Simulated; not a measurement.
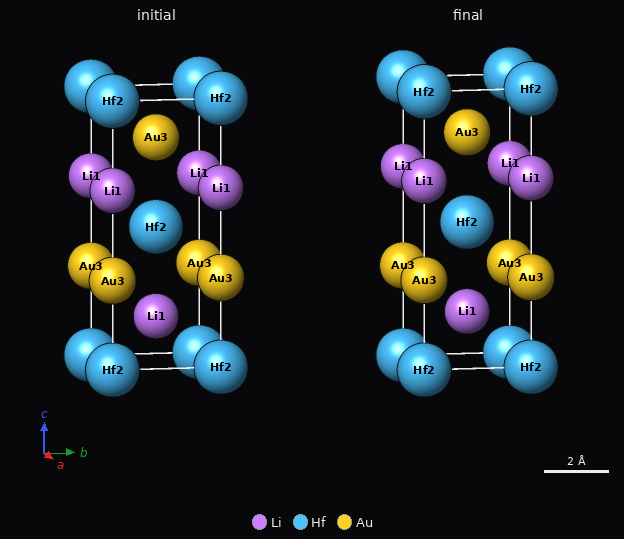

The structure of solid LiHfAu (a generated structure, set up in I4mm) before (left) and after (right) a relaxation, at one scale.

A spheres-only model of the conventional cell (2 times the calculation's cell), seen slightly off an axis. Lengths and directions refer to the drawn axes.

Theory: DFT PBE, scalar-relativistic, plane waves, PAW. Settings: plane-wave cutoff 420 eV; k-point mesh 16 × 16 × 16; occupations gaussian; smearing width 0.1 eV; no spin polarisation; cell and atoms relaxed; force threshold 0.005 eV/Å; at most 80 steps.

Describe what moved and what it gained.

Over 3 accepted moves (5 points after the start) the energy falls by 15.1 meV per atom. The largest force component goes from 0.42 to 0.0034 eV/Å. Pressure: 1.76 GPa at the start and 0.01 GPa at the end. The line search rejected the trial step at point 1 of the run. The SCF was repeated once at an unchanged geometry on a basis and grid sized afresh for the cell, which shifted the energy by less than 0.05 meV per atom at most. The largest move relative to the cell is that of Li1, 0.099 Å along +c. By element the largest moves are Li 0.099 Å, Au 0.094 Å, Hf 0.005 Å. The volume changes by +0.7 %, with a = b 3.494 → 3.446 Å (−1.4 %), c 8.586 → 8.891 Å (+3.6 %). Near-neighbour distances that change, for instance: Li1–Au3 2.874 → 3.169 Å, Li1–Au3 (another image) 2.849 → 2.751 Å, Li1–Hf2 2.858 → 2.911 Å, Hf2–Hf2 3.494 → 3.446 Å. The space group stays I4mm (No. 107).

The PBE cell relaxation behind this (3 atoms in its input) needed 3.2 min of wall time on one thread (processor not recorded). The program was a development build.
